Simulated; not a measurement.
## Pd(111) / 1 layer Pt(111) / Pd(111): conductance against the plane-wave cutoff

Wanted: the least effort in the plane-wave cutoff that serves for the transmission of Pd(111) / 1 layer Pt(111) / Pd(111).

Method: plane-wave DFT, PBE, PAW files; ballistic transport by layer matching (Landauer), zero bias.

## 1. Starting point

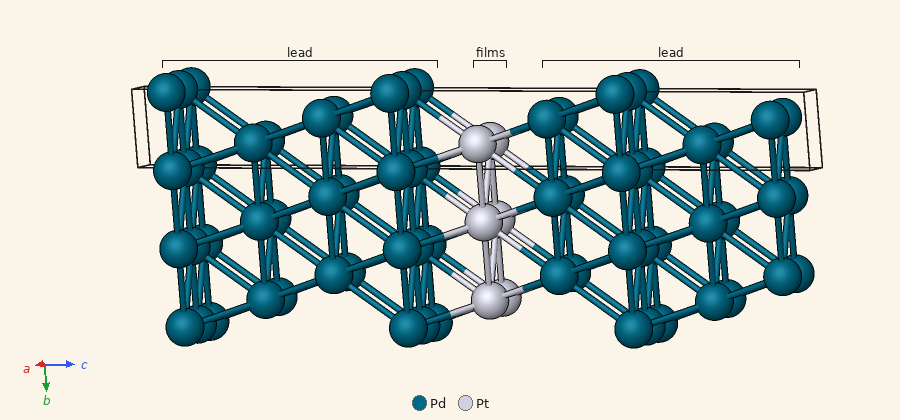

The starting structure, seen from the side, with the c axis across the page (palladium blue, platinum light grey). 2×3×1 cells are drawn. Some periodic images of atoms are drawn too.

The cell holds 9 atoms: 8 Pd and 1 Pt. Its edges and angles: a = 2.751 Å, b = 2.751 Å, c = 20.268 Å, α = 90.0°, β = 90.0°, γ = 120.0°. It derives from Pd and Pt. Regions: lead, 8 atoms (8 Pd); films, 1 atom (1 Pt). The structure is stacked along c, and the current runs across the ab planes.

## 2. Rung 1

This rung of a ladder sets the plane-wave cutoff to 150 eV, coarser than advised. Energies from -0.27 to 0.27 eV in steps of 0.036 eV cover the slope of the Fermi function at 300 K, so the program can form a conductance.

File input.yaml:

```yaml
crystal:
  lattice:
    - [2.7505039575, 0.0, 0.0]
    - [-1.3752519787, 2.3820063004, 0.0]
    - [0.0, 0.0, 20.2678765369]
  atoms:
    - { symbol: Pd, position: [0.0, 0.0, 0.0554023771] }
    - { symbol: Pd, position: [0.3333333333, 0.6666666667, 0.1662071312] }
    - { symbol: Pd, position: [0.6666666667, 0.3333333333, 0.2770118854] }
    - { symbol: Pd, position: [0.0, 0.0, 0.3878166396] }
    - { symbol: Pt, position: [0.3333333333, 0.6666666667, 0.5] }
    - { symbol: Pd, position: [0.6666666667, 0.3333333333, 0.6121833604] }
    - { symbol: Pd, position: [0.0, 0.0, 0.7229881146] }
    - { symbol: Pd, position: [0.3333333333, 0.6666666667, 0.8337928688] }
    - { symbol: Pd, position: [0.6666666667, 0.3333333333, 0.9445976229] }
kpoints:
  mp_grid: { grid: [13, 13, 2] }
hamiltonian:
  xc: pbe
scf:
  occupations: { method: fermi_dirac, width: 0.1 }
output:
  transmission:
    leads: [[0, 1]]
    kmesh: [20, 20]
    e_range: [-0.27, 0.27]
    de: 0.036
basis:
  ecutwfc: 150
```

Run with:

```
$ dft run input.yaml --threads 4 --pin off --max-ram 8192MiB --backend cpu --events-out ev --progress --plain --runs-dir out
```

Numbers of over 12 decimals in the logs are rounded to 6 here.

What it wrote:

```text
Warning: basis.ecutwfc = 150 eV is below the records' recommended 420 eV, and the density's cutoff is lower with it unless basis.ecutrho_ratio is high enough to keep the records' density cutoff: compare with a run at a higher cutoff
Warning: basis.ecutrho_ratio 4 (ecutrho = 600 eV, dense FFT grid 12×12×81): the grid does not resolve the core-correction charge of Pt (measure 0.66 e/Å^2.5), Pd (0.09); warned from 0.08. The energy and each atom's force then go with where the atoms sit on the grid: [figures from the program's tests cut] If this deck is also warned that a cutoff or its ratio is below what is recommended, mend that before anything bel [...]
Engine: dft, x86_64-unknown-linux-gnu
Pseudopotentials: kind: paw
Pseudopotential: Pd, paw, valence charge 18, recommended cutoff 420 eV (normal), Pd.paw
Pseudopotential: Pt, paw, valence charge 18, recommended cutoff 420 eV (normal), Pt.paw
Functional definition: PBE
  parameter kappa = 0.804
  parameter beta = 0.066725
  exchange = pbe_x(kappa = kappa, mu = beta*pi^2/3)
  correlation = pbe_c(beta = beta)
Crystal: 9 atoms, lattice volume = 132.789 Å³
Basis set: ecut = 150 eV, 551 PW (Γ)
Bands: 98, of which v1, the nominal top of the filled ones, is band 81 counted from 1 (80 counted from 0)
Symmetry: 12 space group operations
Space group: P-3m1 (ITA 164), of the structure as read, at distance tolerance 5.1e-5 Å
k-points: 42 of 338
Non-local potential: Pd, projectors of the file, l = 0: 2, l = 1: 2, l = 2: 2, l = 3: 1
Non-local potential: Pt, projectors of the file, l = 0: 3, l = 1: 2, l = 2: 2, l = 3: 1
PAW form: soft (Blöchl's): semilocal exchange-correlation on the pseudo side does not see the compensation charge
PAW one-centre angular grid: Pd, 590 points (default); XC on 64 Gauss nodes
PAW one-centre angular grid: Pt, 590 points (default); XC on 64 Gauss nodes
Initial density: superposition of atomic densities (neutral atoms: chi_scale 0, normalization atom), corrected by the library's trained network
Initial wavefunctions: pseudopotential atomic-orbital guess
Functional: x = pbe(κ = 0.804, μ = 0.219515), c = pbe(β = 0.066725)
SCF iter   1: F=—  HF=-67908.969475 eV  |F-HF|=—  |Δ(HF+E_count)|=         —  Δρ=5.25e-1  dr2=2.49e2  ethr=1.77e-3  ⟨swp⟩=5.4  Hψ=12483  notcnv=0  defer=63
preconditioner: auto → Kerker (q_TF=auto, 2.820 Å⁻¹)  [metal: Δε(μ)=0.003 eV  Ē_g=9.674 eV  σ=0.100 eV  W_gap=0.01  n_scr=60 (ndim 8)  ℏωp=30.6 eV  f_vac=0.000  D(μ)=14.46/eV (n_scr^D=166)]
SCF iter   2: F=—  HF=-67823.098569 eV  |F-HF|=—  |Δ(HF+E_count)|=    8.59e1  Δρ=2.86e-1  dr2=6.78e1  ethr=1.77e-3  ⟨swp⟩=2.9  Hψ=9344  notcnv=0  defer=272
SCF iter   3: F=—  HF=-67791.028759 eV  |F-HF|=—  |Δ(HF+E_count)|=    3.21e1  Δρ=1.82e-2  dr2=4.80e-1  ethr=1.77e-3  ⟨swp⟩=3.0  Hψ=10014  notcnv=0  defer=303
SCF iter   4: F=—  HF=-67791.142719 eV  |F-HF|=—  |Δ(HF+E_count)|=   1.14e-1  Δρ=4.69e-3  dr2=5.76e-2  ethr=2.96e-4  ⟨swp⟩=2.0  Hψ=6145  notcnv=0  defer=304
SCF iter   5: F=—  HF=-67791.141398 eV  |F-HF|=—  |Δ(HF+E_count)|=   1.32e-3  Δρ=5.99e-4  dr2=6.44e-4  ethr=3.55e-5  ⟨swp⟩=1.0  Hψ=3933  notcnv=0  defer=304
SCF iter   6: F=—  HF=-67791.141692 eV  |F-HF|=—  |Δ(HF+E_count)|=   2.94e-4  Δρ=1.46e-4  dr2=6.43e-5  ethr=3.98e-7  ⟨swp⟩=2.1  Hψ=5529  notcnv=0  defer=304
SCF iter   7: F=—  HF=-67791.141693 eV  |F-HF|=—  |Δ(HF+E_count)|=   1.00e-6  Δρ=3.74e-5  dr2=1.34e-5  ethr=3.97e-8  ⟨swp⟩=1.0  Hψ=3773  notcnv=0  defer=304
SCF iter   8: F=—  HF=-67791.141692 eV  |F-HF|=—  |Δ(HF+E_count)|=   4.25e-7  Δρ=8.71e-6  dr2=9.62e-7  ethr=8.25e-9  ⟨swp⟩=1.0  Hψ=3773  notcnv=0  defer=304
SCF iter   9: F=-67791.141692 eV  HF=-67791.141692 eV  |F-HF|=7.16e-8  |Δ(HF+E_count)|=   1.49e-8  Δρ=2.78e-6  dr2=7.97e-8  ethr=6.17e-11  ⟨swp⟩=8.4  Hψ=11586  notcnv=0
SCF 1 converged in 9 iterations: F = -67791.141692 eV  dr2 = 7.97e-8
  greatest PAW one-centre occupation: 1.149 electrons in one spin orbital (limit 2), on the Pd atom at site 8 (counted from 0), in its partial waves of l = 1
transmission: 132 of 1320 steps passed
transmission: 264 of 1320 steps passed
[...]
transmission: 1320 of 1320 steps passed
Second SCF, for the conductance: iteration 1, dr2 1.928e-2 eV
Second SCF, for the conductance: iteration 2, dr2 1.082e-2 eV
Second SCF, for the conductance: iteration 3, dr2 3.626e-4 eV
Second SCF, for the conductance: iteration 4, dr2 6.855e-6 eV
Second SCF, for the conductance: iteration 5, dr2 7.418e-7 eV
Second SCF, for the conductance: iteration 6, dr2 3.829e-8 eV
transmission: 132 of 1320 steps passed
transmission: 264 of 1320 steps passed
[...]
transmission: 1320 of 1320 steps passed
SCF converged after 9 iterations
Free energy (F): -67791.141692 eV
Harris-Foulkes:  -67791.141692 eV  (|F-HF|=7.16e-8)
Internal energy: -67790.871047 eV  (E = F + TS)
E sigma→0 (E₀):  -67791.006370 eV
Entropy (-TS):   -0.270645 eV (-30.072 meV/atom)
Fermi energy:    20.078431 eV
--- Per-component energies (eV) ---
  E_band       = -1746.601970
  E_kinetic    = 5420.084914
  E_local      = -13983.901546  (includes V_loc(G=0)·N_el)
  E_nonlocal   = 1106.540521
  E_hartree    = 5252.881163
  E_xc         = -1786.016578
  E_vxc        = -2224.717466  (∫ρ·V_xc dr)
  E_paw        = -39080.540317  (= ΣΔE_a)
  E_vpaw       = -2570.687318  (= ΣTr[D̂ρ^β])
  E_aug_tail   = 0.316220  (compensation charges beyond the density's cutoff)
  E_ewald      = -24720.235423
  E_smearing   = -0.270645  (= −TS)
  E_closure    = 0.000000  (closes the sum)
  Σ components = -67791.141692   (vs F -67791.141692, Δ=0.00e0)
--- Band table (eV; the first three rows and the last of 42) ---
  k-point 0: bands = [... 77 lower, 18.7612, 19.6536, 19.6536, 19.6592, 19.6592, 19.7119, 19.7119, 20.2829, ... 13 higher]
  k-point 1: bands = [... 77 lower, 18.8527, 18.8527, 19.6546, 19.6546, 19.6629, 19.6629, 19.9530, 19.9530, ... 13 higher]
  k-point 2: bands = [... 77 lower, 18.6572, 18.8012, 19.0704, 19.1366, 19.4269, 19.5619, 19.6410, 19.7012, ... 13 higher]
  k-point 41: bands = [... 77 lower, 19.4913, 19.5353, 19.7772, 19.8991, 25.5315, 26.6981, 27.3907, 28.2213, ... 13 higher]
--- Transmission ---
  basis      : 19 plane waves across, 30 finite elements along
  points     : 44, standing for a mesh of 20 x 20
  filling    : by a second SCF (6 iterations) under fermi_dirac of width 0.025852 eV on a mesh of 20 x 20 x 9, whose Fermi level is 20.029020 eV
  energies   : 16 from -0.270000 to 0.270000 eV about the Fermi level, 0.036000 eV apart; the leads are filled to 0.000000 eV, and channels, transmission and decay are at 0.018000 eV
  crystal 0  : Pd1, at the sites [0, 1], period 2.2458 Å, over 17.97 Å; its Hamiltonian steps by up to 1.0 meV
    offset         : up to 0.0000 Å between an atom of the period and one for which it stands
    filled         : the energies don't show the level at which it is neutral, so that its conductances can be far off (widen output.transmission.e_range or lay more layers, and without a second SCF fill by fermi_dirac at their temperature on more k-points)
    channels       : 5.875000e-1 a spin
    conductance    : 6.9476e14 S/m² at 300 K; may be off by some 0.0 % by where its bands' edges are placed, 8.1 % from the k-mesh
    slowest decay  : 0.2939 /Å at (0.4000, 0.0000)
  junction   : crystal 0 to crystal 0, 0.70 to 18.72 Å
    transmission   : 5.212060e-1 a spin
    conductance    : 6.1519e14 S/m² at 300 K (5.9087e14 on every other point, 6.1528e14 on every other energy)
    error estimate : 0.0 % from the energy spacing and 0.0 % from band edges of the leads and from resonances (wavevectors taken as independent; lower de), 5.9 % from the k-mesh, 0.0 % from the steps of its leads' Hamiltonians or their offsets (lay more layers)
    resistance     : 1.8612e-4 Ω µm² beyond half of each lead's own
```

Elapsed: 13 s, on 4 threads of AMD EPYC 9R14 (Zen 4), shared host; peak memory 1.2 GiB; 49 s of CPU time.

The run finished; it serves as a test, and its numbers are not taken as the result.

## 3. Rung 2

This rung of a ladder sets the plane-wave cutoff to 200 eV, coarser than advised.

Changes to input.yaml since step 2:

```diff
@@ -28,2 +28,2 @@
 basis:
-  ecutwfc: 150
+  ecutwfc: 200
```

What it wrote:

```text
[...]
Crystal: 9 atoms, lattice volume = 132.789 Å³
Basis set: ecut = 200 eV, 881 PW (Γ)
Bands: 98, of which v1, the nominal top of the filled ones, is band 81 counted from 1 (80 counted from 0)
Symmetry: 12 space group operations
[...]
k-points: 42 of 338
[...]
SCF iter   1: F=—  HF=-68208.486156 eV  |F-HF|=—  |Δ(HF+E_count)|=         —  Δρ=1.80e-1  dr2=2.34e1  ethr=1.77e-3  ⟨swp⟩=4.6  Hψ=12114  notcnv=0  defer=40
[...]
SCF iter   9: F=-68198.794718 eV  HF=-68198.794718 eV  |F-HF|=7.63e-8  |Δ(HF+E_count)|=   6.02e-8  Δρ=3.32e-6  dr2=8.60e-8  ethr=6.17e-11  ⟨swp⟩=7.5  Hψ=11154  notcnv=0
SCF 1 converged in 9 iterations: F = -68198.794718 eV  dr2 = 8.60e-8
[...]
transmission: 120 of 1188 steps passed
transmission: 240 of 1188 steps passed
[...]
transmission: 1188 of 1188 steps passed
Second SCF, for the conductance: iteration 1, dr2 6.824e-3 eV
Second SCF, for the conductance: iteration 2, dr2 2.181e-3 eV
Second SCF, for the conductance: iteration 3, dr2 2.046e-4 eV
Second SCF, for the conductance: iteration 4, dr2 2.234e-5 eV
Second SCF, for the conductance: iteration 5, dr2 3.874e-7 eV
Second SCF, for the conductance: iteration 6, dr2 1.510e-7 eV
Second SCF, for the conductance: iteration 7, dr2 7.551e-9 eV
transmission: 120 of 1188 steps passed
transmission: 240 of 1188 steps passed
[...]
transmission: 1188 of 1188 steps passed
SCF converged after 9 iterations
Free energy (F): -68198.794718 eV
[...]
Internal energy: -68198.238787 eV  (E = F + TS)
E sigma→0 (E₀):  -68198.516752 eV
Entropy (-TS):   -0.555931 eV (-61.770 meV/atom)
Fermi energy:    20.021960 eV
[...]
--- Band table (eV; the first three rows and the last of 42) ---
  k-point 0: bands = [... 77 lower, 19.0613, 19.0898, 19.0898, 19.3866, 19.3866, 19.4412, 19.4412, 20.1613, ... 13 higher]
  k-point 1: bands = [... 77 lower, 19.1298, 19.1298, 19.1736, 19.1736, 19.6644, 19.8049, 19.9280, 19.9280, ... 13 higher]
  k-point 2: bands = [... 77 lower, 19.0725, 19.1272, 19.1596, 19.2395, 19.3524, 19.3720, 19.8426, 19.8505, ... 13 higher]
  k-point 41: bands = [... 77 lower, 19.7060, 19.7703, 19.8006, 19.8639, 24.6110, 25.1310, 25.6178, 25.7190, ... 13 higher]
--- Transmission ---
  basis      : 31 plane waves across, 27 finite elements along
  points     : 44, standing for a mesh of 20 x 20
[...]
channels       : 4.675000e-1 a spin
[...]
slowest decay  : 0.1390 /Å at (0.3000, 0.1000)
  junction   : crystal 0 to crystal 0, 0.70 to 18.72 Å
    transmission   : 4.096759e-1 a spin
[...]
resistance     : 2.2618e-4 Ω µm² beyond half of each lead's own
```

It took 20 s on 4 threads; peak memory 1.5 GiB.

The run finished; it serves as a test, and its numbers are not taken as the result.

## 4. Rung 3

This rung of a ladder sets the plane-wave cutoff to 250 eV, coarser than advised.

Changes to input.yaml since step 3:

```diff
@@ -28,2 +28,2 @@
 basis:
-  ecutwfc: 200
+  ecutwfc: 250
```

What it wrote:

```text
[...]
Crystal: 9 atoms, lattice volume = 132.789 Å³
Basis set: ecut = 250 eV, 1229 PW (Γ)
Bands: 98, of which v1, the nominal top of the filled ones, is band 81 counted from 1 (80 counted from 0)
Symmetry: 12 space group operations
[...]
k-points: 42 of 338
[...]
SCF iter   1: F=—  HF=-68290.770362 eV  |F-HF|=—  |Δ(HF+E_count)|=         —  Δρ=4.76e-2  dr2=1.65e0  ethr=1.77e-3  ⟨swp⟩=5.1  Hψ=13185  notcnv=0  defer=121
[...]
SCF iter   9: F=-68290.296075 eV  HF=-68290.296075 eV  |F-HF|=8.45e-9  |Δ(HF+E_count)|=  9.31e-10  Δρ=1.34e-6  dr2=1.03e-8  ethr=6.17e-11  ⟨swp⟩=1.0  Hψ=8124  notcnv=0
SCF 1 converged in 9 iterations: F = -68290.296075 eV  dr2 = 1.03e-8
[...]
transmission: 141 of 1408 steps passed
transmission: 284 of 1408 steps passed
[...]
transmission: 1408 of 1408 steps passed
SCF converged after 9 iterations
Free energy (F): -68290.296075 eV
[...]
Internal energy: -68289.780857 eV  (E = F + TS)
E sigma→0 (E₀):  -68290.038466 eV
Entropy (-TS):   -0.515218 eV (-57.246 meV/atom)
Fermi energy:    20.299999 eV
[...]
--- Band table (eV; the first three rows and the last of 42) ---
  k-point 0: bands = [... 77 lower, 18.9871, 19.0006, 19.0006, 19.5164, 19.5164, 19.5693, 19.5693, 20.1584, ... 13 higher]
  k-point 1: bands = [... 77 lower, 19.1941, 19.1941, 19.2388, 19.2388, 19.4264, 19.5644, 19.8204, 19.8204, ... 13 higher]
  k-point 2: bands = [... 77 lower, 19.1087, 19.1557, 19.2380, 19.2820, 19.3131, 19.3742, 19.7753, 19.8650, ... 13 higher]
  k-point 41: bands = [... 77 lower, 20.0502, 20.0733, 20.1333, 20.3269, 24.8116, 25.2044, 25.6981, 25.7687, ... 13 higher]
--- Transmission ---
  basis      : 37 plane waves across, 32 finite elements along
  points     : 44, standing for a mesh of 20 x 20
  filling    : by the input's occupations and mesh, since the crystals that have channels conduct as metals do. If one of these is a semiconductor, that mesh has misplaced its level
[...]
filled         : 242.8 meV over the level at which it is neutral
    channels       : 7.525000e-1 a spin
[...]
slowest decay  : 0.0692 /Å at (0.4000, 0.0500)
  junction   : crystal 0 to crystal 0, 0.70 to 18.72 Å
    transmission   : 5.913242e-1 a spin
[...]
resistance     : 2.9459e-4 Ω µm² beyond half of each lead's own
```

The job ended after 8.1 s (4 threads; peak memory 0.61 GiB).

The run finished; it serves as a test, and its numbers are not taken as the result.

## 5. Rung 4

This rung of a ladder sets the plane-wave cutoff to 300 eV, coarser than advised.

Changes to input.yaml since step 4:

```diff
@@ -28,2 +28,2 @@
 basis:
-  ecutwfc: 250
+  ecutwfc: 300
```

What it wrote:

```text
[...]
Crystal: 9 atoms, lattice volume = 132.789 Å³
Basis set: ecut = 300 eV, 1533 PW (Γ)
Bands: 98, of which v1, the nominal top of the filled ones, is band 81 counted from 1 (80 counted from 0)
Symmetry: 12 space group operations
[...]
k-points: 42 of 338
[...]
SCF iter   1: F=—  HF=-68304.476342 eV  |F-HF|=—  |Δ(HF+E_count)|=         —  Δρ=1.04e-2  dr2=1.60e-1  ethr=1.77e-3  ⟨swp⟩=5.3  Hψ=13971  notcnv=0  defer=167
[...]
SCF iter   8: F=-68304.471499 eV  HF=-68304.471499 eV  |F-HF|=5.01e-9  |Δ(HF+E_count)|=   4.48e-9  Δρ=2.24e-6  dr2=1.09e-8  ethr=6.17e-11  ⟨swp⟩=1.0  Hψ=8120  notcnv=0
SCF 1 converged in 8 iterations: F = -68304.471499 eV  dr2 = 1.09e-8
[...]
transmission: 148 of 1452 steps passed
transmission: 292 of 1452 steps passed
[...]
transmission: 1452 of 1452 steps passed
SCF converged after 8 iterations
Free energy (F): -68304.471499 eV
[...]
Internal energy: -68303.934427 eV  (E = F + TS)
E sigma→0 (E₀):  -68304.202963 eV
Entropy (-TS):   -0.537072 eV (-59.675 meV/atom)
Fermi energy:    20.298294 eV
[...]
--- Band table (eV; the first three rows and the last of 42) ---
  k-point 0: bands = [... 77 lower, 19.0341, 19.0583, 19.0583, 19.6125, 19.6125, 19.6588, 19.6588, 20.1601, ... 13 higher]
  k-point 1: bands = [... 77 lower, 19.2777, 19.2777, 19.3180, 19.3180, 19.4438, 19.5815, 19.9201, 19.9201, ... 13 higher]
  k-point 2: bands = [... 77 lower, 19.0958, 19.1031, 19.2714, 19.3121, 19.3547, 19.4482, 19.8813, 19.9384, ... 13 higher]
  k-point 41: bands = [... 77 lower, 20.0446, 20.0974, 20.1398, 20.3093, 24.7641, 25.1245, 25.6302, 25.6926, ... 13 higher]
--- Transmission ---
  basis      : 37 plane waves across, 33 finite elements along
  points     : 44, standing for a mesh of 20 x 20
[...]
filled         : 64.4 meV over the level at which it is neutral
    channels       : 1.202500e0 a spin
[...]
slowest decay  : 0.1883 /Å at (0.3500, 0.3000)
  junction   : crystal 0 to crystal 0, 0.70 to 18.72 Å
    transmission   : 9.993583e-1 a spin
[...]
resistance     : 1.3225e-4 Ω µm² beyond half of each lead's own
```

Wall time 13 s (4 threads); peak memory 0.66 GiB.

The run finished; it serves as a test, and its numbers are not taken as the result.

## 6. Rung 5

This rung of a ladder sets the plane-wave cutoff to 360 eV, coarser than advised.

Changes to input.yaml since step 5:

```diff
@@ -28,2 +28,2 @@
 basis:
-  ecutwfc: 300
+  ecutwfc: 360
```

What it wrote:

```text
[...]
Crystal: 9 atoms, lattice volume = 132.789 Å³
Basis set: ecut = 360 eV, 2097 PW (Γ)
Bands: 98, of which v1, the nominal top of the filled ones, is band 81 counted from 1 (80 counted from 0)
Symmetry: 12 space group operations
[...]
k-points: 42 of 338
[...]
SCF iter   1: F=—  HF=-68306.017098 eV  |F-HF|=—  |Δ(HF+E_count)|=         —  Δρ=3.95e-3  dr2=1.10e-1  ethr=1.77e-3  ⟨swp⟩=5.3  Hψ=14234  notcnv=0  defer=166
[...]
SCF iter   8: F=-68306.017405 eV  HF=-68306.017405 eV  |F-HF|=8.93e-9  |Δ(HF+E_count)|=  6.11e-10  Δρ=1.50e-6  dr2=1.09e-8  ethr=6.17e-11  ⟨swp⟩=1.0  Hψ=8120  notcnv=0
SCF 1 converged in 8 iterations: F = -68306.017405 eV  dr2 = 1.09e-8
[...]
transmission: 152 of 1496 steps passed
transmission: 300 of 1496 steps passed
[...]
transmission: 1496 of 1496 steps passed
SCF converged after 8 iterations
Free energy (F): -68306.017405 eV
[...]
Internal energy: -68305.480189 eV  (E = F + TS)
E sigma→0 (E₀):  -68305.748797 eV
Entropy (-TS):   -0.537216 eV (-59.691 meV/atom)
Fermi energy:    20.316914 eV
[...]
--- Band table (eV; the first three rows and the last of 42) ---
  k-point 0: bands = [... 77 lower, 19.0557, 19.0790, 19.0790, 19.6221, 19.6221, 19.6685, 19.6685, 20.1741, ... 13 higher]
  k-point 1: bands = [... 77 lower, 19.2974, 19.2974, 19.3371, 19.3371, 19.4321, 19.5703, 19.9416, 19.9416, ... 13 higher]
  k-point 2: bands = [... 77 lower, 19.1103, 19.1224, 19.2804, 19.3306, 19.3711, 19.4638, 19.8953, 19.9526, ... 13 higher]
  k-point 41: bands = [... 77 lower, 20.0669, 20.1125, 20.1562, 20.3274, 24.7694, 25.1247, 25.6295, 25.6904, ... 13 higher]
--- Transmission ---
  basis      : 55 plane waves across, 34 finite elements along
  points     : 44, standing for a mesh of 20 x 20
[...]
filled         : 45.9 meV over the level at which it is neutral
    channels       : 1.292500e0 a spin
[...]
slowest decay  : 0.1751 /Å at (0.3500, 0.3000)
  junction   : crystal 0 to crystal 0, 0.70 to 18.72 Å
    transmission   : 1.098440e0 a spin
[...]
resistance     : 1.1336e-4 Ω µm² beyond half of each lead's own
```

It took 17 s on 4 threads; peak memory 0.74 GiB.

The run finished; it serves as a test, and its numbers are not taken as the result.

(Continued in part 2 of 2.)

[Logs are printed without paths, hosts, clocks, repeated set-up lines and the standing remarks that a program may print on its own settings, such as how far it seeks lower states.]

[Hosts, paths, dates, database ids (printed as entryN), source tags and the programs' standing remarks are cut or masked in the printed files.]
